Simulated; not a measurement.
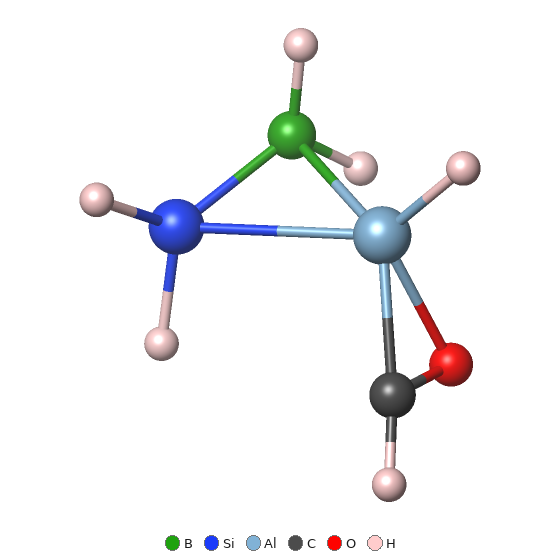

Every bond is drawn as one stick, whatever its order.

Computed geometry: PBE0-D4/def2-TZVP optimisation.

Question: Give the formula.

Answer: CH₆AlBOSi, 11 atoms: 1 carbon, 6 hydrogen, 1 aluminium, 1 boron, 1 oxygen and 1 silicon.

Question: Which point group does it belong to?

Answer: C1.

Question: Count the bonded pairs by element.

Answer: 2 Si–H, 2 B–H, 1 B–Si, 1 Al–O, 1 Al–Si, 1 C–O, 1 C–H, 1 C–Al, 1 Al–H, 1 Al–B. Sticks follow a distance rule.

The parts below concern this one geometry. Atoms keep their numbers from picture to picture.

Shape

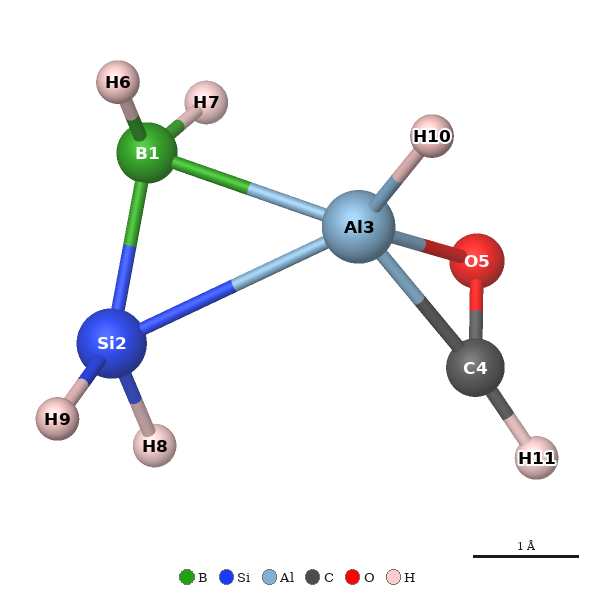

The atoms are numbered.

List the bonds and their lengths.

```csv
bond,length (Å)
B1–Si2,1.863
B1–Al3,2.244
B1–H6,1.198
B1–H7,1.207
Si2–Al3,2.687
Si2–H8,1.488
Si2–H9,1.486
Al3–C4,1.945
Al3–O5,1.952
Al3–H10,1.576
C4–O5,1.251
C4–H11,1.104
```

Vibrations

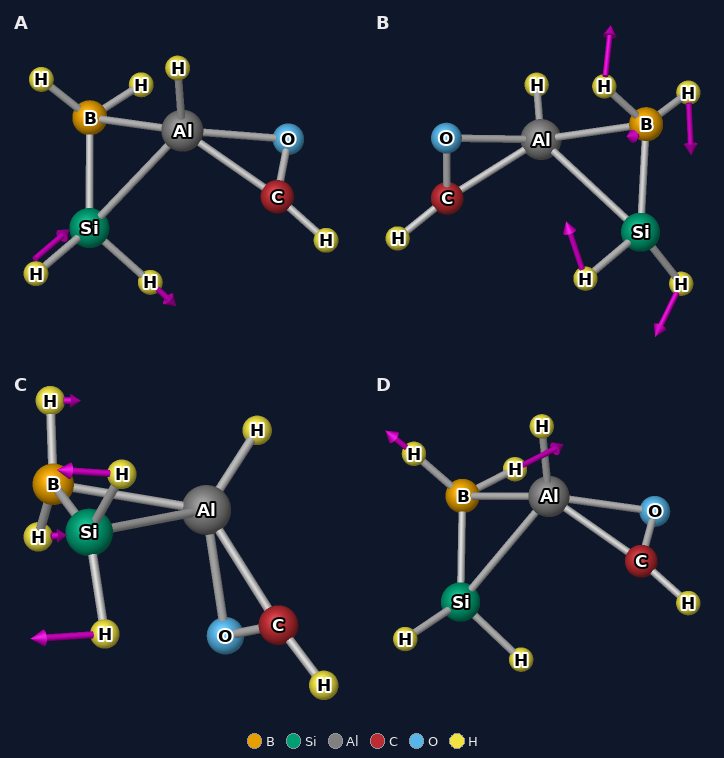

4 normal modes of one molecule or complex, as arrows. Harmonic vibrations computed with RKS PBE0-D4/def2-TZVP at a stationary point of the same level.

Question: Match the panels to the wavenumbers 513 cm⁻¹, 724 cm⁻¹, 2232 cm⁻¹, 2519 cm⁻¹.

Answer: A: 2232 cm⁻¹, out-of-phase stretching of 2 Si–H bonds
B: 724 cm⁻¹, angle bending
C: 513 cm⁻¹, Al–Si–H bending
D: 2519 cm⁻¹, in-phase stretching of 2 B–H bonds

Levels of theory compared

Program: an electronic-structure code.

Compare HOMO–LUMO gap (eV), HOMO energy (eV), dipole (D) at these levels: B3LYP-D4/def2-TZVPP; PBE-D4/def2-TZVPP; r2SCAN-D4/def2-TZVPP; ωB97M-V/def2-TZVPP.

| level | HOMO–LUMO gap (eV) | HOMO energy (eV) | dipole (D) |
| --- | --- | --- | --- |
| B3LYP-D4/def2-TZVPP | 4.19 | −6.70 | 2.48 |
| PBE-D4/def2-TZVPP | 2.46 | −5.92 | 2.39 |
| r2SCAN-D4/def2-TZVPP | 2.86 | −6.10 | 2.45 |
| ωB97M-V/def2-TZVPP | 8.61 | −8.85 | 2.57 |

Charges

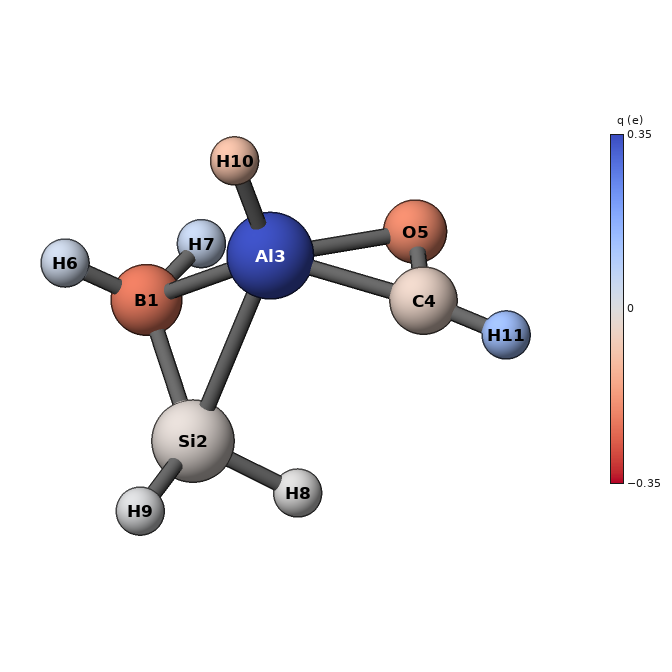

Atoms are coloured by their Mulliken charges. Properties computed with RKS PBE0-D4/def2-TZVP.

Question: Which atom carries the highest charge (most positive or least negative)?

Answer: Al3 (0.34 e).

Question: And the lowest?

Answer: B1 (−0.22 e).

Give the Mulliken charges atom by atom.

```tsv
atom	value (e)
B1	−0.22
Si2	−0.02
Al3	0.34
C4	−0.04
O5	−0.19
H6	0.04
H7	0.05
H8	0.00
H9	0.00
H10	−0.09
H11	0.13
```

Mulliken values depend strongly on the basis set and can even reverse the polarity of a bond.

Wall times with 11 atoms in the input: PBE-D4/def2-TZVPP single point, 2.2 s; r2SCAN-D4/def2-TZVPP single point, 3.3 s; B3LYP-D4/def2-TZVPP single point, 3.8 s; wB97M-V/def2-TZVPP single point, 8 s; PBE0-D4/def2-TZVP relaxation, 31 s; PBE0-D4/def2-TZVP vibrational analysis, 1.9 min. They ran on 4 threads of Intel Xeon Platinum 8488C. Launch command: `dft run in.yaml --threads 4 --pin off --events-out ev --progress --plain --max-ram 10444MiB`. This isn't a like-for-like benchmark. The hosts were shared, so the times are rough. The program was a development build.
